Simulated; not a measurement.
All numbers are computed, not measured: scalar-relativistic Kohn-Sham, PBE, spin-polarised, spherical densities, finite nucleus (the in-house radial solver). The occupation of the 7s shell is varied from Fm⁺ ([Rn] 5f12 7s1 (high spin)) to Fm ([Rn] 5f12 7s2 (high spin)), with spherical fractional occupations. Wanted, and plotted below: the total energy less the straight line between the end points, and the eigenvalue of 7s↓ (the dashed line is minus the energy to take the whole electron out).

The curve is convex (below the straight line), with the largest deviation among the points computed, −0.64 eV, at 0.5. The end points differ by 6.48 eV, the energy to take the electron out. The eigenvalue, which is the slope of the energy (Janak's theorem), moves from −8.98 eV at 0 to −3.99 eV at 1; for a straight line it would stay constant, and a parabola would sag by an eighth of this change, scaled to a whole electron, 0.62 eV. Convexity is the delocalisation error: fractional charges are too low in energy.

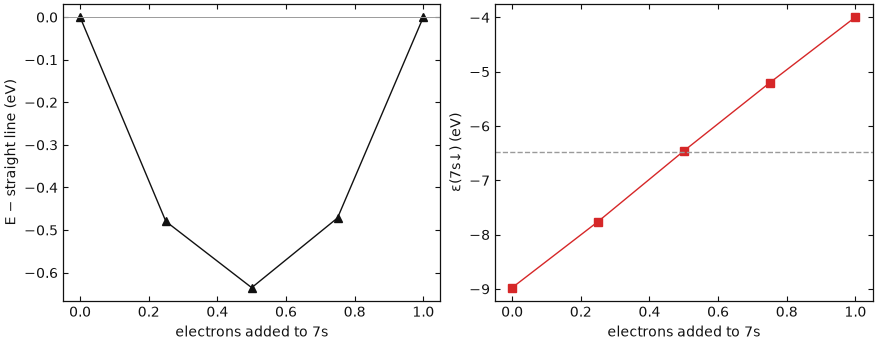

Run times: 5 timed runs behind this needed 0.46 to 0.49 s of wall time each (median 0.48 s), on one thread (processor not recorded).
